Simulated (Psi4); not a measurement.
# triplet C2H4Br2 at 4 levels

We compute a comparison of 4 runs (UB2PLYP/6-31G*, UBHLYP/6-31G*, UCAM-B3LYP/6-31G*, UM06-2X/6-31G*) of triplet C2H4Br2. 

The calculation is run with Psi4 1.11.

1 further run of the same task is left out (set aside as unsound or not needed). Runs told in other sessions of the task aren't counted.

**1. Starting point**

C2H4Br2: 8 atoms, total charge 0, spin state triplet. As SMILES of the parent species, `BrCCBr`. The coordinates come from a PBE0-D4/def2-TZVP relaxation. This is one conformer, not always the lowest. That shape belongs to the parent species and isn't relaxed for this state.

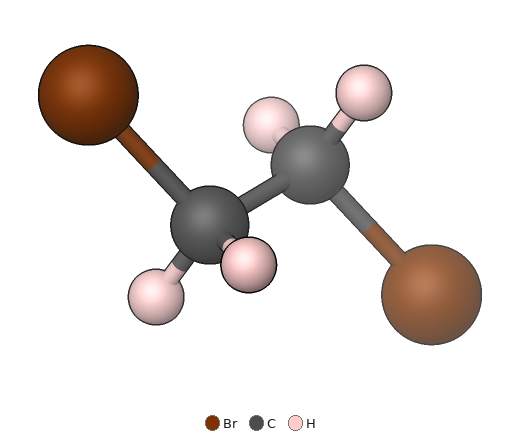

Viewed from a chosen angle; bromine brown, carbon dark grey, hydrogen pink.

**2. A single-point energy at UB2PLYP/6-31G(d) (density fitting for correlation, spherical functions) (run 1)**

Input file run.py:

```python
import psi4

psi4.set_memory('2200 MB')
psi4.set_num_threads(1)
psi4.set_output_file('c2h4br2.out', False)

molecule = psi4.geometry("""
0 3
Br     3.97201534     1.64649948    -0.67837388
C      1.23557853    -0.68655640     0.10622151
C     -1.23557853     0.68655640    -0.10620261
Br    -3.97201534    -1.64648058     0.67835499
H      1.58022678    -1.37451119     2.01087647
H      1.38182443    -2.23399643    -1.23686354
H     -1.38182443     2.23399643     1.23686354
H     -1.58020788     1.37453009    -2.01087647
units au
symmetry c1
""")

options = {'basis': '6-31G*', 'reference': 'uks', 'puream': True, 'e_convergence': 1e-09, 'd_convergence': 1e-08, 'scf_type': 'pk', 'dft_radial_points': 99, 'dft_spherical_points': 590, 'num_frozen_docc': 20, 'maxiter': 100}
psi4.set_options(options)

e_tot, wfn = psi4.energy("b2plyp", molecule=molecule, return_wfn=True)
print(f'b2plyp energy: {e_tot:.10f} Eh')
for k, v in sorted(psi4.core.scalar_variables().items()):
    print(f'{k:45s} {v:18.10f}')
```

Command:

```
$ python run.py
```

c2h4br2.out:

```text
[...]
  Running in c1 symmetry.
[...]
  Nuclear repulsion =  419.586905616377180
[...]
  Multiplicity = 3
[...]
  Nalpha       = 44
  Nbeta        = 42
[...]
    Number of basis functions: 100
[...]
   @UKS iter   1: -5224.45360413037633   -2.74737e+00   1.82681e-02 DIIS/ADIIS
[...]
   @UKS iter  16: -5224.93757363010081   -5.45697e-12   6.60758e-09 DIIS
[...]
   @S^2 Observed:                2.008797907E+00
[...]
    Orbital Energies [Eh]
    ---------------------
    Alpha Occupied:
       1A   -485.844654     2A   -485.844647     3A    -63.639139
       4A    -63.639131     5A    -57.265992     6A    -57.265986
       7A    -57.265109     8A    -57.265103     9A    -57.262433
      10A    -57.262427    11A    -10.657075    12A    -10.656630
      13A     -9.199889    14A     -9.199883    15A     -6.936406
      16A     -6.936399    17A     -6.934404    18A     -6.934398
      19A     -6.925571    20A     -6.925565    21A     -2.876399
      22A     -2.876386    23A     -2.875590    24A     -2.875576
      25A     -2.868664    26A     -2.868658    27A     -2.867914
      28A     -2.867907    29A     -2.866005    30A     -2.865999
      31A     -0.974685    32A     -0.924681    33A     -0.825846
      34A     -0.719999    35A     -0.573375    36A     -0.514400
[...]
  @UKS Final Energy: -5224.93757363010081
   => Energetics <=
    Nuclear Repulsion Energy =            419.5869056163771802
    One-Electron Energy =               -8104.5734919868937141
    Two-Electron Energy =                2552.7293090652519822
    DFT Exchange-Correlation Energy =     -92.6802963248366041
    Empirical Dispersion Energy =           0.0000000000000000
    VV10 Nonlocal Energy =                  0.0000000000000000
    Total Energy =                      -5224.9375736301008146
  UHF NO Occupations:
  HONO-2 :   42  A 1.9983465
  HONO-1 :   43  A 1.0000000
[...]
 Multipole Moments:
 ------------------------------------------------------------------------------------
     Multipole            Electronic (a.u.)      Nuclear  (a.u.)        Total (a.u.)
 ------------------------------------------------------------------------------------
 L = 1.  Multiply by 2.5417464519 to convert [e a0] to [Debye]
 Dipole X            :         -0.0000872            0.0000101           -0.0000771
 Dipole Y            :         -0.0000094           -0.0000185           -0.0000279
 Dipole Z            :         -0.0000207            0.0000371            0.0000164
 Magnitude           :                                                    0.0000836
[...]
```

On the terminal:

```text
b2plyp energy: -5225.2033180218 Eh
B2PLYP DOUBLE-HYBRID CORRECTION ENERGY             -0.2657443917
B2PLYP TOTAL ENERGY                             -5225.2033180218
CURRENT ENERGY                                  -5225.2033180218
CURRENT REFERENCE ENERGY                        -5224.9375736301
DD SOLVATION ENERGY                                 0.0000000000
DFT FUNCTIONAL TOTAL ENERGY                     -5224.9375736301
DFT TOTAL ENERGY                                -5225.2033180218
DFT VV10 ENERGY                                     0.0000000000
DFT XC ENERGY                                     -92.6802963248
DOUBLE-HYBRID CORRECTION ENERGY                    -0.2657443917
GRID ELECTRONS ALPHA                               44.0000008963
GRID ELECTRONS BETA                                42.0000008579
GRID ELECTRONS TOTAL                               86.0000017542
NUCLEAR REPULSION ENERGY                          419.5869056164
ONE-ELECTRON ENERGY                             -8104.5734919869
PCM POLARIZATION ENERGY                             0.0000000000
PE ENERGY                                           0.0000000000
SCF ITERATION ENERGY                            -5224.9375736301
SCF ITERATIONS                                     16.0000000000
SCF TOTAL ENERGY                                -5224.9375736301
TWO-ELECTRON ENERGY                              2552.7293090653
XC GRID RADIAL POINTS                              99.0000000000
XC GRID SPHERICAL POINTS                          590.0000000000
XC GRID TOTAL POINTS                           434200.0000000000
```

Wall time 67 s (1 thread of Intel Xeon Platinum 8259CL at 2.50GHz (Skylake/Cascade Lake), shared host); peak memory 0.86 GiB.

**3. Energy and gradient at UBHLYP/6-31G(d) (spherical functions) (run 2)**

Input file input.inp:

```
memory 2.2 GB

molecule geom {
  0 3
  Br     2.101900     0.871290    -0.358980
  C      0.653840    -0.363310     0.056210
  C     -0.653840     0.363310    -0.056200
  Br    -2.101900    -0.871280     0.358970
  H      0.836220    -0.727360     1.064110
  H      0.731230    -1.182180    -0.654520
  H     -0.731230     1.182180     0.654520
  H     -0.836210     0.727370    -1.064110
  units angstrom
  symmetry c1
  no_reorient
  no_com
}

set {
  basis 6-31G*
  reference uks
  puream true
  e_convergence 1e-09
  d_convergence 1e-08
  scf_type pk
  dft_radial_points 99
  dft_spherical_points 590
  maxiter 100
}

result = gradient("bhhlyp")
print_variables()
```

Command:

```
$ psi4 input.inp input.out -n 1
```

input.out:

```text
[...]
  Running in c1 symmetry.
[...]
  Nuclear repulsion =  419.586905501203944
[...]
  Multiplicity = 3
[...]
  Nalpha       = 44
  Nbeta        = 42
[...]
    Number of basis functions: 100
[...]
   @UKS iter   1: -5225.50417081135402   -2.72053e+00   1.85006e-02 ADIIS/DIIS
[...]
   @UKS iter  16: -5226.00144932382682   -3.63798e-12   6.40865e-09 DIIS
[...]
   @S^2 Observed:                2.007755665E+00
[...]
    Orbital Energies [Eh]
    ---------------------
    Alpha Occupied:
       1A   -485.586014     2A   -485.586007     3A    -63.547958
       4A    -63.547949     5A    -57.191921     6A    -57.191914
       7A    -57.191083     8A    -57.191077     9A    -57.188381
      10A    -57.188375    11A    -10.625406    12A    -10.624983
      13A     -9.165572    14A     -9.165566    15A     -6.910034
      16A     -6.910028    17A     -6.908224    18A     -6.908218
      19A     -6.899356    20A     -6.899351    21A     -2.864296
      22A     -2.864283    23A     -2.863522    24A     -2.863507
      25A     -2.856594    26A     -2.856588    27A     -2.855944
      28A     -2.855938    29A     -2.853997    30A     -2.853991
      31A     -0.970636    32A     -0.921501    33A     -0.823170
      34A     -0.718428    35A     -0.573386    36A     -0.514677
[...]
  @UKS Final Energy: -5226.00144932382682
   => Energetics <=
    Nuclear Repulsion Energy =            419.5869055012039439
    One-Electron Energy =               -8104.8587169931761309
    Two-Electron Energy =                2558.7458919766422696
    DFT Exchange-Correlation Energy =     -99.4755298084961765
    Empirical Dispersion Energy =           0.0000000000000000
    VV10 Nonlocal Energy =                  0.0000000000000000
    Total Energy =                      -5226.0014493238268187
  UHF NO Occupations:
  HONO-2 :   42  A 1.9985548
  HONO-1 :   43  A 1.0000000
[...]
 Multipole Moments:
 ------------------------------------------------------------------------------------
     Multipole            Electronic (a.u.)      Nuclear  (a.u.)        Total (a.u.)
 ------------------------------------------------------------------------------------
 L = 1.  Multiply by 2.5417464519 to convert [e a0] to [Debye]
 Dipole X            :         -0.0000953            0.0000189           -0.0000764
 Dipole Y            :         -0.0007082            0.0006803           -0.0000279
 Dipole Z            :          0.0005641           -0.0005480            0.0000161
 Magnitude           :                                                    0.0000829
[...]
  -Total Gradient:
     Atom            X                  Y                   Z
    ------   -----------------  -----------------  -----------------
       1       -0.083684734392    -0.050990111226     0.018606603684
       2        0.098532901803     0.015620318291    -0.010149062364
       3       -0.098536356500    -0.015622520905     0.010158140584
       4        0.083688410556     0.050992584213    -0.018606254707
       5       -0.004568225623    -0.001261183242     0.002729959703
       6       -0.004809101071    -0.002308457573    -0.001216755936
       7        0.004809322712     0.002305460853     0.001213462104
       8        0.004567782576     0.001263909664    -0.002736092965
[...]
```

Run time: 83 s. Hardware: 1 thread of Intel Xeon Platinum 8259CL at 2.50GHz (Skylake/Cascade Lake), shared host; peak memory 0.86 GiB.

**4. Energy and gradient at UCAM-B3LYP/6-31G(d) (spherical functions) (run 3)**

Input file calc.inp:

```
memory 2.2 GB

molecule {
  0 3
  Br
  C 1 1.94769
  C 2 1.500213 1 108.9699
  Br 3 1.94768 2 108.9702 1 179.99948
  H 2 1.087041 3 112.20527 4 -62.22229
  H 2 1.087048 5 109.99831 3 -125.658
  H 3 1.087042 2 112.20516 5 55.55633
  H 3 1.087052 7 109.99769 2 -125.65729
  units angstrom
  symmetry c1
  no_reorient
  no_com
}

set globals {
  basis 6-31G*
  reference uks
  puream true
  e_convergence 1e-09
  d_convergence 1e-08
  scf_type pk
  dft_radial_points 99
  dft_spherical_points 590
  maxiter 100
}

e_tot, wfn = gradient('cam-b3lyp', return_wfn=True)
oeprop(wfn, 'DIPOLE', 'QUADRUPOLE', 'LOWDIN_CHARGES', title='CAM-B3LYP')
print_variables()
```

Command:

```
$ psi4 -n 1 calc.inp calc.out
```

calc.out:

```text
[...]
  Running in c1 symmetry.
[...]
  Nuclear repulsion =  419.586921808612885
[...]
  Multiplicity = 3
[...]
  Nalpha       = 44
  Nbeta        = 42
[...]
    Number of basis functions: 100
[...]
   @UKS iter   1: -5225.72920746814452   -2.51339e+00   1.97180e-02 ADIIS/DIIS
[...]
   @UKS iter  16: -5226.27977652629943    1.81899e-12   7.60657e-09 DIIS
[...]
   @S^2 Observed:                2.005646987E+00
[...]
    Orbital Energies [Eh]
    ---------------------
    Alpha Occupied:
       1A   -482.893849     2A   -482.893842     3A    -62.583148
       4A    -62.583139     5A    -56.403536     6A    -56.403530
       7A    -56.403005     8A    -56.402999     9A    -56.400144
      10A    -56.400138    11A    -10.289170    12A    -10.288962
      13A     -8.792713    14A     -8.792707    15A     -6.619393
      16A     -6.619387    17A     -6.618831    18A     -6.618825
      19A     -6.609491    20A     -6.609485    21A     -2.718399
      22A     -2.718381    23A     -2.717962    24A     -2.717942
      25A     -2.710874    26A     -2.710869    27A     -2.710691
      28A     -2.710684    29A     -2.708483    30A     -2.708477
      31A     -0.939921    32A     -0.896329    33A     -0.800671
      34A     -0.703481    35A     -0.570472    36A     -0.514252
[...]
  @UKS Final Energy: -5226.27977652629943
   => Energetics <=
    Nuclear Repulsion Energy =            419.5869218086128853
    One-Electron Energy =               -8104.3267116019387686
    Two-Electron Energy =                2610.3633701234698492
    DFT Exchange-Correlation Energy =    -151.9033568564437076
    Empirical Dispersion Energy =           0.0000000000000000
    VV10 Nonlocal Energy =                  0.0000000000000000
    Total Energy =                      -5226.2797765262994290
  UHF NO Occupations:
  HONO-2 :   42  A 1.9985856
  HONO-1 :   43  A 1.0000000
[...]
  -Total Gradient:
     Atom            X                  Y                   Z
    ------   -----------------  -----------------  -----------------
       1       -0.000000193321    -0.015060463320     0.095898018972
       2       -0.000003170409     0.055867013115    -0.079342839120
       3       -0.000004555501    -0.055866155161     0.079348650567
       4       -0.000000968969     0.015061109863    -0.095902193121
       5        0.002269199765    -0.004695871899     0.002806625270
       6       -0.002265618091    -0.004693778475     0.002808111298
       7        0.002269186900     0.004695493287    -0.002807131836
       8       -0.002263880644     0.004692652771    -0.002809241848
[...]
 Multipole Moments:
 ------------------------------------------------------------------------------------
     Multipole            Electronic (a.u.)      Nuclear  (a.u.)        Total (a.u.)
 ------------------------------------------------------------------------------------
 L = 1.  Multiply by 2.5417464519 to convert [e a0] to [Debye]
 Dipole X            :          0.0000286           -0.0000318           -0.0000032
 Dipole Y            :         -0.0000511            0.0000252           -0.0000259
 Dipole Z            :          0.0000595            0.0000103            0.0000699
 Magnitude           :                                                    0.0000746
 L = 2.  Multiply by 1.3450342976 to convert [e a0^2] to [Debye ang]
 Quadrupole XX       :        -46.3107743           11.3258758          -34.9848985
 Quadrupole XY       :          0.0015089           -0.0014718            0.0000371
[...]
```

It took 1.9 min on 1 thread of Intel Xeon Platinum 8259CL at 2.50GHz (Skylake/Cascade Lake), shared host; peak memory 0.95 GiB.

**5. The energy at UM06-2X/6-31G(d) (spherical functions) (run 4)**

Input file job.py:

```python
import psi4

psi4.set_memory('2200 MB')
psi4.set_num_threads(1)
psi4.core.set_output_file('psi4.out', False)

geom = psi4.geometry("""
0 3
Br     3.97201534     1.64649948    -0.67837388
C      1.23557853    -0.68655640     0.10622151
C     -1.23557853     0.68655640    -0.10620261
Br    -3.97201534    -1.64648058     0.67835499
H      1.58022678    -1.37451119     2.01087647
H      1.38182443    -2.23399643    -1.23686354
H     -1.38182443     2.23399643     1.23686354
H     -1.58020788     1.37453009    -2.01087647
units au
symmetry c1
no_reorient
no_com
""")

psi4.set_options({
    'reference': 'uks',
    'puream': True,
    'e_convergence': 1e-09,
    'd_convergence': 1e-08,
    'scf_type': 'pk',
    'dft_radial_points': 99,
    'dft_spherical_points': 590,
    'maxiter': 100,
})

E, wfn = psi4.energy("m06-2x/6-31G*", return_wfn=True)
psi4.oeprop(wfn, "QUADRUPOLE", "MULLIKEN_CHARGES", "DIPOLE", title="M06-2X")
print(f'm06-2x/6-31G* energy: {E:.10f} Eh')
```

Command:

```
$ python job.py
```

psi4.out:

```text
[...]
  Running in c1 symmetry.
[...]
  Nuclear repulsion =  419.586905616377180
[...]
  Multiplicity = 3
[...]
  Nalpha       = 44
  Nbeta        = 42
[...]
    Number of basis functions: 100
[...]
   @UKS iter   1: -5225.56262467924171   -2.69321e+00   1.88709e-02 DIIS/ADIIS
[...]
   @UKS iter  16: -5226.08715444357586    0.00000e+00   5.03383e-09 DIIS
[...]
   @S^2 Observed:                2.007009755E+00
[...]
    Orbital Energies [Eh]
    ---------------------
    Alpha Occupied:
       1A   -485.302911     2A   -485.302904     3A    -63.347979
       4A    -63.347968     5A    -57.172987     6A    -57.172980
       7A    -57.172233     8A    -57.172227     9A    -57.169786
      10A    -57.169780    11A    -10.580150    12A    -10.579751
      13A     -9.035279    14A     -9.035272    15A     -6.855873
      16A     -6.855867    17A     -6.854430    18A     -6.854424
      19A     -6.845903    20A     -6.845897    21A     -2.869079
      22A     -2.869063    23A     -2.868283    24A     -2.868267
      25A     -2.861839    26A     -2.861832    27A     -2.860932
      28A     -2.860925    29A     -2.859261    30A     -2.859254
      31A     -0.958292    32A     -0.912475    33A     -0.812132
      34A     -0.711740    35A     -0.573217    36A     -0.516730
[...]
  @UKS Final Energy: -5226.08715444357586
   => Energetics <=
    Nuclear Repulsion Energy =            419.5869056163771802
    One-Electron Energy =               -8106.3719477724844182
    Two-Electron Energy =                2552.6685159375538205
    DFT Exchange-Correlation Energy =     -91.9706282250222102
    Empirical Dispersion Energy =           0.0000000000000000
    VV10 Nonlocal Energy =                  0.0000000000000000
    Total Energy =                      -5226.0871544435758551
  UHF NO Occupations:
  HONO-2 :   42  A 1.9985383
  HONO-1 :   43  A 1.0000000
[...]
 Multipole Moments:
 ------------------------------------------------------------------------------------
     Multipole            Electronic (a.u.)      Nuclear  (a.u.)        Total (a.u.)
 ------------------------------------------------------------------------------------
 L = 1.  Multiply by 2.5417464519 to convert [e a0] to [Debye]
 Dipole X            :         -0.0000974            0.0000189           -0.0000785
 Dipole Y            :         -0.0007078            0.0006804           -0.0000274
 Dipole Z            :          0.0005630           -0.0005477            0.0000152
 Magnitude           :                                                    0.0000845
 L = 2.  Multiply by 1.3450342976 to convert [e a0^2] to [Debye ang]
 Quadrupole XX       :      -1175.0696258         1131.5163131          -43.5533128
 Quadrupole XY       :       -440.4041896          437.0942594           -3.3099302
[...]
  Mulliken Charges: (a.u.)
   Center  Symbol    Alpha    Beta     Spin     Total
       1    BR    17.86501 17.13558  0.72943 -0.00059
       2     C     3.34521  3.10426  0.24095 -0.44947
       3     C     3.34521  3.10426  0.24095 -0.44947
       4    BR    17.86501 17.13555  0.72946 -0.00056
       5     H     0.39489  0.38009  0.01480  0.22502
       6     H     0.39489  0.38009  0.01480  0.22502
       7     H     0.39489  0.38009  0.01480  0.22502
       8     H     0.39489  0.38009  0.01480  0.22502
   Total alpha = 44.00000, Total beta = 42.00000, Total charge = -0.00000
```

On the terminal:

```text
m06-2x/6-31G* energy: -5226.0871544436 Eh
```

Wall time 1.8 min (1 thread of Intel Xeon Platinum 8259CL at 2.50GHz (Skylake/Cascade Lake), shared host); peak memory 1.1 GiB.

**6. The series**

| run | level | task | fitting correlation | energy (Eh) | HOMO energy (eV) | ⟨S²⟩ | wall time |
| --- | --- | --- | --- | --- | --- | --- | --- |
| 1 | UB2PLYP/6-31G* (density fitting for correlation, spherical functions) | energy | density fitting | -5225.203318 | -2.92 | 2.009 | 67 s |
| 2 | UBHLYP/6-31G* (spherical functions) | gradient | – | -5226.001449 | -3.02 | 2.008 | 83 s |
| 3 | UCAM-B3LYP/6-31G* (spherical functions) | gradient | – | -5226.279777 | -3.34 | 2.006 | 1.9 min |
| 4 | UM06-2X/6-31G* (spherical functions) | energy | – | -5226.087154 | -3.18 | 2.007 | 1.8 min |

**7. Results**

| quantity | value |
| --- | --- |
| run 4: total energy | -5226.08715 Eh |
| run 4: dipole moment | 0.00 D |
| run 4: HOMO energy (highest over α and β) | -3.18 eV |
| run 4: ⟨S²⟩ | 2.007 |

**Reading.** Totals of different functionals can't be ranked against each other. All runs together took 6.1 min, the longest 1.9 min.
